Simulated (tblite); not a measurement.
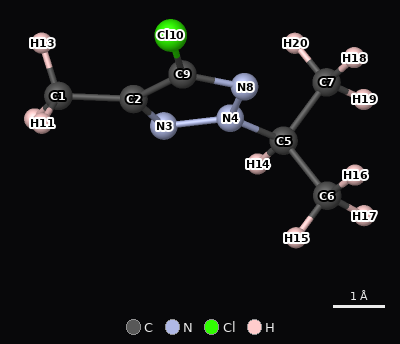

Starting structure of C6H10ClN3. Style: ball-and-stick. Shown at a tilt.

The calculation used GFN2-xTB geometry optimisation, gas phase (tblite 0.8.0).

```xyz
20

C     3.4168   -0.3696   -0.2340
C     1.9885   -0.0204    0.0101
N     1.0063   -0.5969   -0.6739
N    -0.0898    0.0032   -0.1383
C    -1.4322   -0.3351   -0.5892
C    -2.1314    0.8873   -1.1978
C    -2.2670   -0.9598    0.5119
N     0.1213    0.8971    0.8614
C     1.4510    0.8752    0.9531
Cl    2.2642    1.8444    2.0705
H     3.9667    0.5219   -0.5350
H     3.5024   -1.1142   -1.0285
H     3.8652   -0.7767    0.6800
H    -1.3016   -1.0795   -1.3953
H    -1.5249    1.3365   -1.9939
H    -2.2985    1.6666   -0.4298
H    -3.0967    0.6148   -1.6152
H    -2.4440   -0.2644    1.3368
H    -3.2430   -1.2800    0.1388
H    -1.7585   -1.8396    0.9398
```

Question: Predict the outcome.

Answer: The largest move after the best rigid fit is that of H18, 0.12 Å. Largest moves by element: H 0.12 Å, N 0.09 Å, Cl 0.06 Å, C 0.05 Å. Near-neighbour distances that change, for instance: N3–N4 1.360 → 1.310 Å, C6–H16 1.107 → 1.087 Å, N4–C5 1.456 → 1.441 Å, C9–Cl10 1.688 → 1.698 Å. Bond angles that change, for instance: C2–N3–N4 101.6° → 105.7°, N3–C2–C9 109.8° → 106.3°, N4–C5–C7 112.2° → 109.2°. After 43 geometry steps the energy has fallen by 23.0 kJ/mol. The run took 0.29 s on 1 thread of Arm Neoverse V2, on a shared host.

Final geometry:

```xyz
20

C     3.4011   -0.3593   -0.2236
C     1.9749   -0.0338    0.0090
N     0.9613   -0.5721   -0.6579
N    -0.1203   -0.0280   -0.1588
C    -1.4424   -0.3597   -0.6268
C    -2.1055    0.8952   -1.1873
C    -2.2449   -0.9607    0.5235
N     0.0889    0.8411    0.7989
C     1.4088    0.8637    0.9326
Cl    2.2081    1.8468    2.0629
H     3.9482    0.5378   -0.5098
H     3.4801   -1.0998   -1.0135
H     3.8487   -0.7510    0.6886
H    -1.2913   -1.1005   -1.4180
H    -1.5129    1.3058   -2.0015
H    -2.1891    1.6440   -0.4040
H    -3.0979    0.6594   -1.5611
H    -2.3311   -0.2341    1.3273
H    -3.2397   -1.2341    0.1837
H    -1.7504   -1.8500    0.9071
```

The end point in the same view:

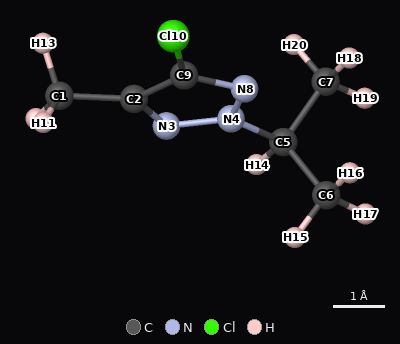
